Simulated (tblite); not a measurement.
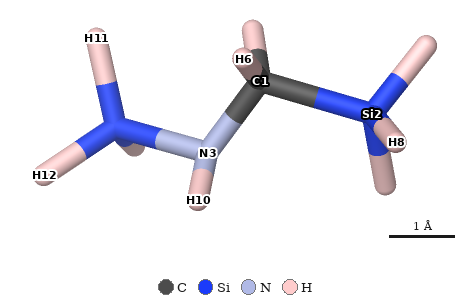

Figure 1. The structure as given in the input (stick view, seen at a tilt; atoms are numbered from 1 in the order of the input). Bond lengths as drawn: C–H 1.05 to 1.06 Å, C–N 1.45 Å, C–Si 1.82 Å, H–N 1.05 Å, H–Si 1.40 to 1.44 Å and N–Si 1.80 Å.

Run report: CH9NSi2, geometry relaxation

CH9NSi2, SMILES [SiH3]CN[SiH3], computed with GFN2-xTB geometry optimisation, gas phase (tblite 0.8.0).

### Input file
```
{"job": {"kind": "relax", "xc": "GFN2-xTB", "basis": "xTB"}, "charge": 0, "multiplicity": 1}
C      1.410199    -0.426147     1.342433
Si     0.830262    -1.956093     2.143485
N      0.306640     0.502048     1.197867
Si     0.303691     1.517461    -0.290795
H      1.793718    -0.650623     0.382233
H      2.188035    -0.019610     1.913566
H      1.521587    -3.073718     1.648223
H      1.021357    -1.890665     3.554347
H     -0.579103    -2.123186     1.904622
H      0.004914     0.983669     2.083198
H      1.621549     1.543090    -0.829224
H     -0.056928     2.858553     0.050763
H     -0.606286     0.992149    -1.216307
```

The first line tells a small driver script what to run in tblite; the rest is the geometry in Å.

Run on 1 CPU thread, shared host.

Run as:
```bash
OMP_NUM_THREADS=1 python <driver script> task.json out
```

### Output
```
step      E/eV     max force
  0    -356.46527    2.557
  1    -356.76389    0.831
  2    -356.84763    0.748
  3    -356.87655    0.651
  4    -356.90685    0.312
  5    -356.91285    0.246
  6    -356.91740    0.176
  7    -356.92186    0.194
  8    -356.92632    0.227
  9    -356.93062    0.189
 10    -356.93507    0.159
 11    -356.93925    0.180
 12    -356.94204    0.166
 13    -356.94389    0.121
 14    -356.94591    0.119
 15    -356.94872    0.183
 16    -356.95223    0.218
 17    -356.95535    0.196
 18    -356.95747    0.122
 19    -356.95897    0.083
 20    -356.96051    0.107
 21    -356.96244    0.127
 22    -356.96436    0.128
 23    -356.96613    0.107
 24    -356.96802    0.099
 25    -356.96966    0.119
 26    -356.97115    0.125
 27    -356.97298    0.237
 28    -356.97549    0.165
 29    -356.97894    0.187
 30    -356.98283    0.155
 31    -356.98551    0.153
 32    -356.98841    0.146
 33    -356.99091    0.134
 34    -356.99388    0.164
 35    -356.99722    0.159
 36    -356.99995    0.150
 37    -357.00168    0.110
 38    -357.00299    0.128
 39    -357.00478    0.138
 40    -357.00639    0.115
 41    -357.00826    0.113
 42    -357.00953    0.122
 43    -357.01087    0.140
 44    -357.01252    0.124
 45    -357.01454    0.132
 46    -357.01636    0.118
 47    -357.01765    0.080
 48    -357.01878    0.084
 49    -357.02013    0.126
 50    -357.02195    0.151
 51    -357.02418    0.133
 52    -357.02630    0.101
 53    -357.02790    0.100
 54    -357.02905    0.093
 55    -357.03000    0.068
 56    -357.03080    0.055
 57    -357.03153    0.060
 58    -357.03236    0.073
 59    -357.03344    0.121
 60    -357.03452    0.087
 61    -357.03514    0.054
 62    -357.03540    0.039
 63    -357.03555    0.030
 64    -357.03574    0.038
 65    -357.03594    0.042
 66    -357.03616    0.045
 67    -357.03633    0.042
 68    -357.03648    0.032
 69    -357.03662    0.032
 70    -357.03683    0.036
 71    -357.03708    0.041
 72    -357.03734    0.041
 73    -357.03759    0.041
 74    -357.03792    0.053
 75    -357.03845    0.061
 76    -357.03918    0.094
 77    -357.03985    0.045
 78    -357.04023    0.059
 79    -357.04044    0.029
 80    -357.04059    0.041
 81    -357.04082    0.043
 82    -357.04120    0.051
 83    -357.04176    0.068
 84    -357.04250    0.068
 85    -357.04325    0.085
 86    -357.04421    0.104
 87    -357.04522    0.096
 88    -357.04623    0.112
 89    -357.04716    0.094
 90    -357.04802    0.081
 91    -357.04879    0.123
 92    -357.05001    0.092
 93    -357.05167    0.098
 94    -357.05303    0.082
 95    -357.05359    0.061
 96    -357.05395    0.042
 97    -357.05417    0.055
 98    -357.05439    0.035
 99    -357.05458    0.024
100    -357.05466    0.023
101    -357.05474    0.020
102    -357.05479    0.020
103    -357.05482    0.014
104    -357.05484    0.012
105    -357.05486    0.011
106    -357.05488    0.015
107    -357.05490    0.014
108    -357.05492    0.008
```

### Trajectory as extended XYZ (Å, eV, eV/Å), 8 of the 28 frames kept, from step=0 to step=108
```
13
Properties=species:S:1:pos:R:3:forces:R:3 step=0 energy=-356.46527
C     1.4102   -0.4261    1.3424   -0.8170   0.7700  -0.2240
Si    0.8303   -1.9561    2.1435   -1.2440  -0.9470   0.7200
N     0.3066    0.5020    1.1979   -0.6690   2.0890  -0.7020
Si    0.3037    1.5175   -0.2908    0.2470  -0.6690   2.4560
H     1.7937   -0.6506    0.3822    0.3750  -0.0570  -1.0570
H     2.1880   -0.0196    1.9136    1.4180   0.8860   0.7570
H     1.5216   -3.0737    1.6482    0.7560  -1.1360  -0.4770
H     1.0214   -1.8907    3.5543    0.1460   0.0760   0.9310
H    -0.5791   -2.1232    1.9046   -0.4960  -0.0570  -0.1270
H     0.0049    0.9837    2.0832    0.6280  -0.8810  -1.2340
H     1.6215    1.5431   -0.8292    0.8420  -0.0210  -0.3800
H    -0.0569    2.8586    0.0508   -0.2350   0.6460   0.2560
H    -0.6063    0.9921   -1.2163   -0.9500  -0.6980  -0.9190
13
Properties=species:S:1:pos:R:3:forces:R:3 step=16 energy=-356.95223
C     1.4437   -0.4116    1.3453   -0.1560   0.0740  -0.0100
Si    0.7724   -1.9964    2.1853   -0.0510  -0.0200   0.0160
N     0.4505    0.6355    1.1562    0.1050   0.0190   0.0000
Si    0.3106    1.5675   -0.2806   -0.0260  -0.0380   0.1810
H     1.8290   -0.6628    0.3548   -0.0060   0.0050   0.0560
H     2.2977   -0.0222    1.9191   -0.0160  -0.0200  -0.0110
H     1.5317   -3.1430    1.6819    0.0080   0.0040   0.0100
H     0.9664   -1.9119    3.6395   -0.0340   0.0490  -0.0490
H    -0.6542   -2.1821    1.9027    0.0760   0.0610  -0.0160
H    -0.0221    0.9151    2.0043    0.1430  -0.1000  -0.1320
H     1.6258    1.6242   -0.9267   -0.0180   0.0310  -0.0010
H    -0.1504    2.9015    0.1112   -0.0060  -0.0460  -0.0060
H    -0.6414    0.9432   -1.2087   -0.0190  -0.0180  -0.0370
13
Properties=species:S:1:pos:R:3:forces:R:3 step=32 energy=-356.98841
C     1.5369   -0.4421    1.3182    0.0060  -0.0360  -0.0310
Si    0.7221   -1.9492    2.1561   -0.0210  -0.0370   0.0290
N     0.6632    0.7073    1.1873    0.0680  -0.0040   0.0280
Si    0.2733    1.5497   -0.2517    0.0360  -0.0400   0.0660
H     1.9150   -0.7087    0.3326   -0.0670   0.0220  -0.1220
H     2.4287   -0.1753    1.9035   -0.0240   0.1400   0.0350
H     1.5011   -3.1358    1.7992   -0.0560  -0.0190   0.0100
H     0.7897   -1.7445    3.6092   -0.0620  -0.0080  -0.0310
H    -0.6827   -2.0651    1.7486    0.0960  -0.0090  -0.0100
H     0.0595    0.8221    1.9835    0.0020   0.0260   0.0900
H     1.5379    1.7467   -0.9573    0.0350   0.0360  -0.0380
H    -0.3359    2.7932    0.2237    0.0100  -0.0390  -0.0360
H    -0.6492    0.8587   -1.1685   -0.0240  -0.0330   0.0100
13
Properties=species:S:1:pos:R:3:forces:R:3 step=48 energy=-357.01878
C     1.6216   -0.4477    1.2929   -0.0360  -0.0230  -0.0170
Si    0.6973   -1.9059    2.1043   -0.0690   0.0130  -0.0100
N     0.8016    0.7496    1.2559   -0.0090   0.0090  -0.0090
Si    0.2445    1.4956   -0.1810    0.0330   0.0110  -0.0650
H     1.9038   -0.6952    0.2690    0.0260   0.0110  -0.0030
H     2.5569   -0.2298    1.8271   -0.0340  -0.0060   0.0190
H     1.4117   -3.1696    1.9376    0.0610   0.0300  -0.0080
H     0.5365   -1.5933    3.5282    0.0010  -0.0100   0.0080
H    -0.6261   -1.9902    1.4844   -0.0150  -0.0240  -0.0030
H     0.2592    0.8712    2.0956    0.0460   0.0220   0.0670
H     1.4359    1.8393   -0.9570    0.0560   0.0140  -0.0350
H    -0.4812    2.6806    0.2707   -0.0160  -0.0450   0.0160
H    -0.6020    0.6524   -1.0431   -0.0440  -0.0010   0.0390
13
Properties=species:S:1:pos:R:3:forces:R:3 step=60 energy=-357.03452
C     1.6246   -0.4543    1.2898   -0.0010   0.0130  -0.0030
Si    0.6460   -1.8961    2.0661   -0.0320   0.0080   0.0190
N     0.8831    0.7902    1.2601   -0.0300   0.0120   0.0810
Si    0.2402    1.4842   -0.1670    0.0570   0.0020   0.0110
H     1.9027   -0.6941    0.2631    0.0480  -0.0070   0.0060
H     2.5611   -0.3034    1.8437    0.0100   0.0160  -0.0160
H     1.4507   -3.1134    1.9869    0.0020  -0.0230  -0.0190
H     0.3837   -1.5687    3.4713   -0.0050   0.0120   0.0070
H    -0.6290   -2.0473    1.3666    0.0020  -0.0210  -0.0160
H     0.4631    1.0052    2.1509    0.0210   0.0060  -0.0240
H     1.3812    1.8847   -1.0016   -0.0520  -0.0120  -0.0010
H    -0.5560    2.6180    0.2945    0.0220   0.0060   0.0030
H    -0.5919    0.5519   -0.9400   -0.0430  -0.0110  -0.0480
13
Properties=species:S:1:pos:R:3:forces:R:3 step=76 energy=-357.03918
C     1.6560   -0.4528    1.3063   -0.0250   0.0050  -0.0230
Si    0.6288   -1.8850    2.0364   -0.0410  -0.0470   0.0370
N     0.9273    0.7983    1.2609    0.0440   0.0150  -0.0740
Si    0.2197    1.4611   -0.1505   -0.0410  -0.0040   0.0020
H     1.9676   -0.6907    0.2892    0.0270   0.0070  -0.0190
H     2.5738   -0.3147    1.8913    0.0250   0.0210   0.0040
H     1.4319   -3.1066    2.0221    0.0230  -0.0120   0.0000
H     0.2807   -1.5311    3.4175   -0.0100  -0.0060  -0.0240
H    -0.5907   -2.0719    1.2508    0.0040   0.0210   0.0070
H     0.5713    1.0634    2.1626   -0.0450   0.0090   0.0820
H     1.2995    1.8564   -1.0601    0.0230  -0.0110  -0.0060
H    -0.5508    2.6024    0.3382    0.0210   0.0030  -0.0070
H    -0.6554    0.5280   -0.8803   -0.0060  -0.0010   0.0200
13
Properties=species:S:1:pos:R:3:forces:R:3 step=92 energy=-357.05001
C     1.6926   -0.4161    1.3409   -0.0010   0.0180  -0.0140
Si    0.6383   -1.8836    1.9748    0.0440   0.0500  -0.0640
N     0.9541    0.8311    1.2834    0.0210   0.0040  -0.0230
Si    0.1767    1.4236   -0.1258   -0.0290  -0.0730   0.0350
H     2.0746   -0.6107    0.3365   -0.0280  -0.0530   0.0330
H     2.5736   -0.2708    1.9817   -0.0510  -0.0300   0.0050
H     1.4726   -3.0836    2.0208   -0.0030  -0.0070  -0.0210
H     0.1541   -1.5625    3.3193    0.0110   0.0250   0.0380
H    -0.5169   -2.0662    1.0957    0.0300  -0.0160  -0.0110
H     0.5723    1.0725    2.1836   -0.0400   0.0310   0.0280
H     1.2227    1.5826   -1.1345    0.0460  -0.0100  -0.0500
H    -0.3901    2.7005    0.2977   -0.0310  -0.0060   0.0020
H    -0.8650    0.5400   -0.6895    0.0300   0.0690   0.0410
13
Properties=species:S:1:pos:R:3:forces:R:3 step=108 energy=-357.05492
C     1.6968   -0.3938    1.3699    0.0010  -0.0040  -0.0020
Si    0.6459   -1.8839    1.9423    0.0040   0.0010   0.0020
N     0.9631    0.8548    1.2944    0.0040  -0.0020  -0.0030
Si    0.1637    1.4094   -0.1177    0.0030   0.0010   0.0070
H     2.1155   -0.5865    0.3807    0.0010   0.0000  -0.0010
H     2.5495   -0.2563    2.0473   -0.0080   0.0000   0.0000
H     1.5049   -3.0671    1.9928   -0.0040   0.0020   0.0000
H     0.1169   -1.5848    3.2768    0.0000  -0.0020  -0.0030
H    -0.4638   -2.0913    1.0127    0.0040   0.0030   0.0030
H     0.5649    1.1024    2.1876    0.0010   0.0010   0.0050
H     1.1779    1.4157   -1.1733   -0.0010  -0.0010  -0.0010
H    -0.3016    2.7452    0.2473   -0.0030   0.0010  -0.0030
H    -0.9740    0.5931   -0.5764   -0.0020  -0.0010  -0.0040
```

### Key numbers

| quantity | value |
| --- | --- |
| outcome | converged |
| total energy | −357.0549 eV |
| wall time | 2 s |
| peak memory | 0.17 GiB |

Hardware used: one thread of Arm Neoverse V1. The machine was shared with other jobs.
